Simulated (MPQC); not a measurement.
# C2H6S (ethanethiol) at B3LYP/6-31G(d) (spherical functions)

What is the energy change on altering one bond length of C2H6S (ethanethiol) at B3LYP/6-31G* (spherical functions)? 

The calculation is run with MPQC 2.3.1.

**1. The structure to begin with**

C2H6S has 9 atoms, charge 0, and is taken as a singlet. As SMILES, `CCS`. Geometry: relaxed at PBE0-D4/def2-TZVP.

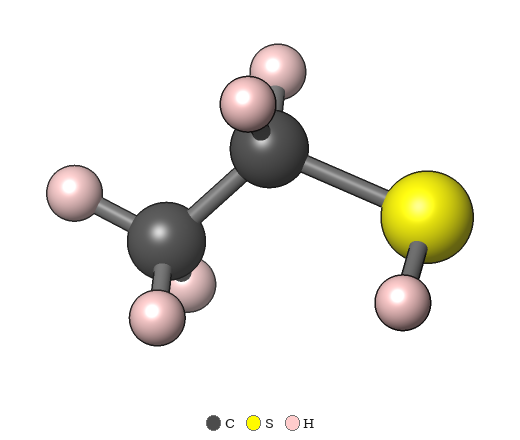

Viewed from a chosen angle; carbon dark grey, sulfur yellow, hydrogen pink.

**2. The energy at B3LYP/6-31G(d) (spherical functions)**

File mol.in:

```
% C2H6S
molecule<Molecule>: (
    symmetry = c1
    unit = angstrom
    { atoms geometry } = {
        C  [ -0.681060 0.352580 -0.582130 ]
        C  [ 0.639520 -0.221900 -0.114960 ]
        S  [ 0.539160 -1.132170 1.449440 ]
        H  [ -1.434960 -0.430450 -0.679020 ]
        H  [ -0.564240 0.844440 -1.552390 ]
        H  [ -1.058220 1.094540 0.125580 ]
        H  [ 1.015160 -0.960450 -0.827390 ]
        H  [ 1.403980 0.552440 -0.028340 ]
        H  [ 0.140660 -0.099050 2.209210 ]
    }
)
basis<GaussianBasisSet>: (
    name = "6-31G*"
    molecule = $:molecule
    basisdir = "."
    puream = yes
)
mpqc: (
    checkpoint = no
    savestate = no
    restart = no
    do_energy = yes
    do_gradient = no
    optimize = no
    mole<CLKS>: (
        molecule = $:molecule
        basis = $:basis
        total_charge = 0
        memory = 1000000000
        print_evals = yes
        print_npa = yes
        maxiter = 120
        value_accuracy = 1e-08
        functional<StdDenFunctional>: ( name = "B3LYP" )
        integrator<RadialAngularIntegrator>: ( grid = xfine )
        guess_wavefunction<ExtendedHuckelWfn>: (
            molecule = $:molecule
            total_charge = 0
            multiplicity = 1
            basis<GaussianBasisSet>: (
                name = "STO-3G"
                molecule = $:molecule
            )
        )
    )
)
```

The basis set 6-31G* is read from a file made from the Basis Set Exchange's data (not shown).

Run with:

```console
$ mpqc mol.in > mol.out
```

What it wrote, shortened:

```text
MPQC: Massively Parallel Quantum Chemistry
[...]
  CLSCF::init: total charge = 0
[...]
  nbasis = 58
[...]
  Integrated electron density error = -0.001409466694
  iter     1 energy = -475.7031972265 delta = 1.56305e-01
  Integrated electron density error = -0.000136491430
  iter     2 energy = -477.8947829331 delta = 4.96367e-02
[...]
  Integrated electron density error = -0.000000002799
  iter    11 energy = -478.0089465157 delta = 1.60619e-06
  Integrated electron density error = -0.000000002804
  iter    12 energy = -478.0089465164 delta = 2.11387e-07
  Integrated electron density error = -0.000000002804
  iter    13 energy = -478.0089465164 delta = 8.51788e-08
  Integrated electron density error = -0.000000002805
  iter    14 energy = -478.0089465164 delta = 1.94890e-08
[...]
  LUMO is    18   A =   0.031683
  total scf energy = -478.0089465164
Value of the MolecularEnergy: -478.0089465164
[...]
        symmetry = c1
[...]
```

Run time: 50 s. Hardware: 1 thread of Arm Neoverse N1, shared host; peak memory 0.29 GiB.

**3. The distorted shape**

File mol.in:

```
% emacs should use -*- KeyVal -*- mode
molecule<Molecule>: (
  symmetry = c1
  unit = angstrom
  { atoms geometry } = {
    C  [ -1.737518     0.812162    -0.955864 ]
    C  [ 0.639520    -0.221900    -0.114960 ]
    S  [ 0.539160    -1.132170     1.449440 ]
    H  [ -2.491418     0.029132    -1.052754 ]
    H  [ -1.620698     1.304022    -1.926124 ]
    H  [ -2.114678     1.554122    -0.248154 ]
    H  [ 1.015160    -0.960450    -0.827390 ]
    H  [ 1.403980     0.552440    -0.028340 ]
    H  [ 0.140660    -0.099050     2.209210 ]
  }
)
basis<GaussianBasisSet>: (
  name = "6-31G*"
  molecule = $:molecule
  basisdir = "."
  puream = yes
)
mpqc: (
  checkpoint = no
  savestate = no
  restart = no
  do_energy = yes
  do_gradient = no
  optimize = no
  mole<CLKS>: (
    molecule = $:molecule
    basis = $:basis
    total_charge = 0
    memory = 1000000000
    print_evals = yes
    print_npa = yes
    maxiter = 120
    value_accuracy = 1e-08
    functional<StdDenFunctional>: ( name = "B3LYP" )
    integrator<RadialAngularIntegrator>: ( grid = xfine )
    guess_wavefunction<CLHF>: (
      molecule = $:molecule
      total_charge = 0
      memory = 1000000000
      value_accuracy = 1e-3
      basis<GaussianBasisSet>: (
        name = "STO-2G"
        molecule = $:molecule
      )
    )
  )
)
```

The basis set 6-31G* is read from a file made from the Basis Set Exchange's data (not shown).

Run with:

```console
$ mpqc -o mol.out mol.in
```

What it wrote, shortened:

```text
MPQC: Massively Parallel Quantum Chemistry
[...]
      CLSCF::init: total charge = 0
[...]
      nbasis = 25
[...]
      iter     1 energy = -457.5160109653 delta = 4.07517e-01
[...]
      LUMO is    18   A =   0.133908
[...]
  Integrated electron density error = 0.000000093935
  iter    10 energy = -477.8598476777 delta = 3.53672e-06
  Integrated electron density error = 0.000000093934
  iter    11 energy = -477.8598476778 delta = 9.81474e-07
  Integrated electron density error = 0.000000093936
  iter    12 energy = -477.8598476780 delta = 3.12436e-07
  Integrated electron density error = 0.000000093936
  iter    13 energy = -477.8598476780 delta = 1.19145e-07
  Integrated electron density error = 0.000000093936
  iter    14 energy = -477.8598476780 delta = 8.93306e-08
  Integrated electron density error = 0.000000093937
  iter    15 energy = -477.8598476780 delta = 1.94648e-08
[...]
Value of the MolecularEnergy: -477.8598476780
[...]
        symmetry = c1
[...]
```

Run time: 49 s. Hardware: 1 thread of Arm Neoverse N1, shared host; peak memory 0.32 GiB.

**4. Outcome**

Level: B3LYP/6-31G* (spherical functions).

| quantity | value |
| --- | --- |
| first shape: total energy | -478.00895 Eh |
| first shape: HOMO energy | -6.38 eV |
| first shape: LUMO energy | 0.86 eV |
| first shape: HOMO–LUMO gap | 7.24 eV |
| distorted shape: total energy | -477.85985 Eh |
| distorted shape: HOMO energy | -5.79 eV |
| distorted shape: LUMO energy | -2.31 eV |
| distorted shape: HOMO–LUMO gap | 3.48 eV |
| energy change with the C1–C2 bond stretched from 1.514 to 2.725 Å | 4.057 eV |

What this shows: One bond (distorted shape) is far stretched, which a spin-restricted single reference describes badly; a broken-symmetry solution may lie lower. With the C1–C2 bond stretched from 1.514 to 2.725 Å the energy rises by 4.06 eV (391 kJ/mol). The first shape isn't relaxed at this level, so the change isn't measured from a minimum. A restricted reference can't describe the breaking bond well at this length.
